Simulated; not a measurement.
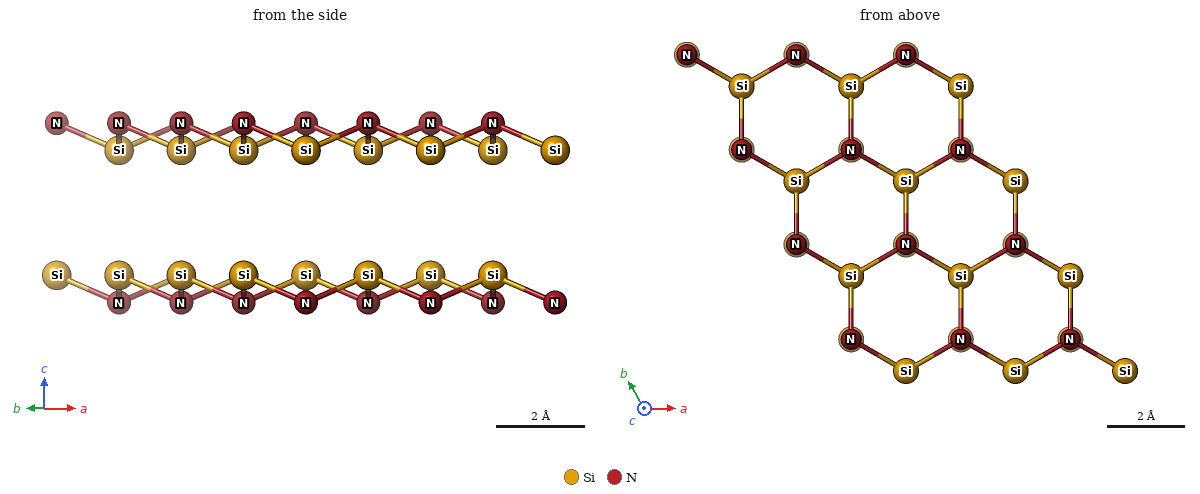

A ball-and-stick picture of a periodic slab, seen from the side and from above. The surface normal points up in side views; the vacuum is left out. 3×4 cells are drawn in the plane, with atoms at the edges repeated.

The cell holds 2 Si, 2 N.

Q: How is each face terminated?

A: The top face ends in N, the bottom face in N. The two faces are alike.

Q: What height do the atoms span?

A: About 4.1 Å from the lowest to the highest atom.

Q: State the number of planes and their content from above.

A: Four planes: N / Si / Si / N.

Q: How is it built?

A: Around each Si lie three N in a trigonal pyramidal arrangement at about 1.8 Å. About every N there are three Si in a trigonal pyramidal arrangement at about 1.8 Å. The contacts within bonding distance build SiN layers parallel to the surface.

The structure comes from a structure type filled with these elements by a generator (whether the compound takes this form wasn't checked). The picture shows the end point of a geometry optimisation with the program, DFT PBE, scalar-relativistic, plane waves, PAW.

Run time: the PBE cell relaxation behind this (4 atoms in its input) took 70 s on one thread of Arm Neoverse V1, with a peak memory of 0.46 GiB. Command: `dft run input.yaml --threads 1 --pin off --max-ram 2048MiB --backend cpu --events-out ev --progress --plain --runs-dir out`. The host was shared, so the time is rough. The program was a development build.
